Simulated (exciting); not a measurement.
# A series of single points on TaTl

System: TaTl (Pm-3m, 2 atoms in the cell).
Method: Kohn-Sham DFT of a periodic cell, PBE, all-electron LAPW+lo, shipped species files, no spin polarisation (exciting sodium).

The 7 runs differ only in the geometry, by an even scaling of the cell at fixed fractional positions. The structure was made by swapping elements on the sites of another compound; it need not be a known phase.

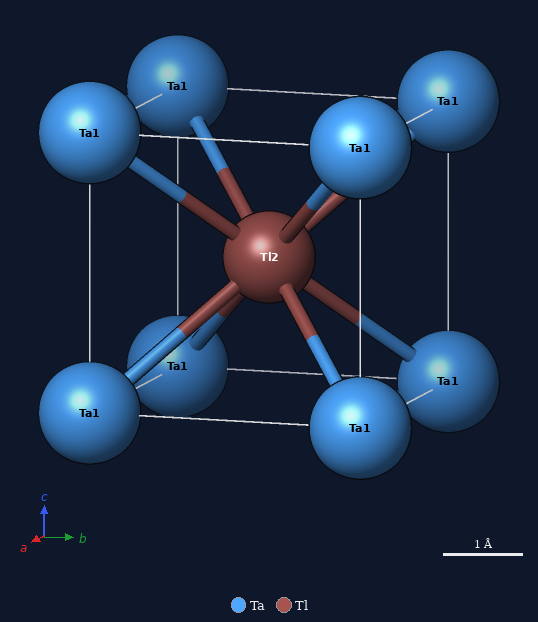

Figure 1. The structure of run 4 (ball-and-stick view of the cell of the calculation, seen slightly off an axis; atoms are numbered from 1 in the order of the input). An atom can appear more than once, as a periodic image.

**Input of run 4**
```
<input>
  <title>TaTl</title>
  <structure speciespath="./" tshift="false">
    <crystal scale="1">
      <basevect>6.844815810982 0.000000000000 0.000000000000</basevect>
      <basevect>0.000000000000 6.844815810982 0.000000000000</basevect>
      <basevect>0.000000000000 0.000000000000 6.844815810982</basevect>
    </crystal>
    <species speciesfile="Ta.xml" rmt="2.3">
      <atom coord="0.000000000000 0.000000000000 0.000000000000"/>
    </species>
    <species speciesfile="Tl.xml" rmt="2.3">
      <atom coord="0.500000000000 0.500000000000 0.500000000000"/>
    </species>
  </structure>
  <groundstate do="fromscratch" ngridk="7 7 7" rgkmax="9" gmaxvr="14" lmaxapw="10" lmaxmat="10" lmaxvr="8" xctype="GGA_PBE" stype="Fermi Dirac" swidth="0.00183747" nempty="14" ValenceRelativity="iora*" epsengy="1e-05" epspot="1e-05" maxscl="60" tforce="true" outputlevel="normal"/>
</input>
```

Command:
```bash
OMP_NUM_THREADS=1 exciting_smp
```

Lattice vectors (Å) and fractional positions of run 4:
```
   3.622121    0.000000    0.000000
   0.000000    3.622121    0.000000
   0.000000    0.000000    3.622121
Ta  0.000000  0.000000  0.000000
Tl  0.500000  0.500000  0.500000
```

Run 3 has the same physical settings and fractional positions; its lattice vectors (Å) are:
```
   3.597810    0.000000    0.000000
   0.000000    3.597810    0.000000
   0.000000    0.000000    3.597810
```

**Results, with one run withheld**

| run | volume per atom (Å³) | free energy per atom, from the lowest run given (meV) |
| --- | --- | --- |
| 1 | 22.335 | 0.00 |
| 2 | 22.810 | 31.39 |
| 3 | 23.285 | ? |
| 4 | 23.761 | 105.00 |
| 5 | 24.236 | 146.13 |
| 6 | 24.711 | 190.74 |
| 7 | 25.186 | 236.42 |

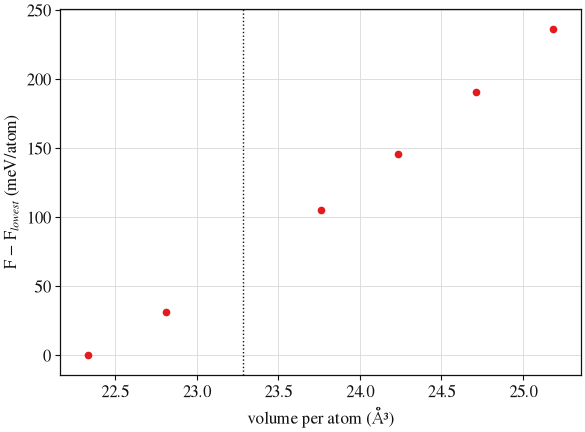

Figure 2. Free energy per atom of the runs given; the dotted line marks run 3.

Estimate the energy of run 3 from the others.

A cubic polynomial in V^(−2/3) (the Birch–Murnaghan form), fitted to the 6 runs given, misses them by at most 0.35 meV per atom. With x = V^(−2/3) − 0.12085 Å⁻², it reads F = 108.54 − 25058 x + 8.1783e+05 x² + 2.3261e+06 x³ (meV per atom). At run 3 it gives 66.42 meV per atom, and the run itself gives 66.96. The fit has no minimum inside this range. The fit misses that run by 0.54 meV per atom.

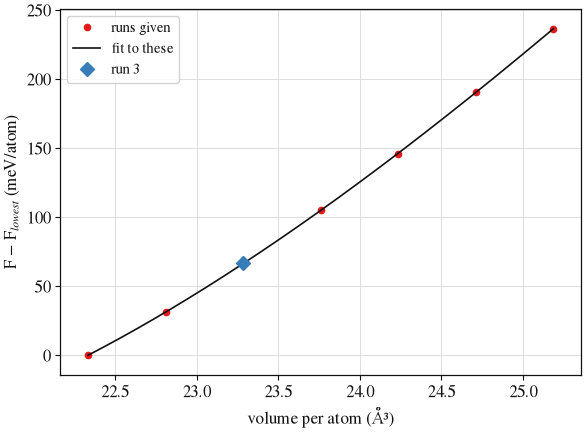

Figure 3. The fit and the withheld run.

**Some lines of the output (run 3)**
```
[...]
 Total energy                               :    -35914.61423669
 DOS at Fermi energy (states/Ha/cell)       :        68.66584903
 Absolute change in total energy   (target) :  0.935411E-05  ( 0.100000E-04)
 Total energy                               :    -35914.61422235
 DOS at Fermi energy (states/Ha/cell)       :        68.66595814
 Absolute change in total energy   (target) :  0.143335E-04  ( 0.100000E-04)
 Total energy                               :    -35914.61422527
 DOS at Fermi energy (states/Ha/cell)       :        68.66592411
 Absolute change in total energy   (target) :  0.291916E-05  ( 0.100000E-04)
 Total energy                               :    -35914.61422998
 DOS at Fermi energy (states/Ha/cell)       :        68.66592863
 Absolute change in total energy   (target) :  0.471144E-05  ( 0.100000E-04)
 Total energy                               :    -35914.61422299
 DOS at Fermi energy (states/Ha/cell)       :        68.66592610
```

Notes: Spin–orbit coupling is left out, which matters for Ta and Tl.

Wall time of the runs with 2 atoms in the input: PBE equation of state (6 runs), 77 to 91 s each; PBE single point, 88 s. They ran on one thread of Arm Neoverse V1. The times give a sense of scale, and aren't a controlled comparison. The hosts were shared, so the times are rough.
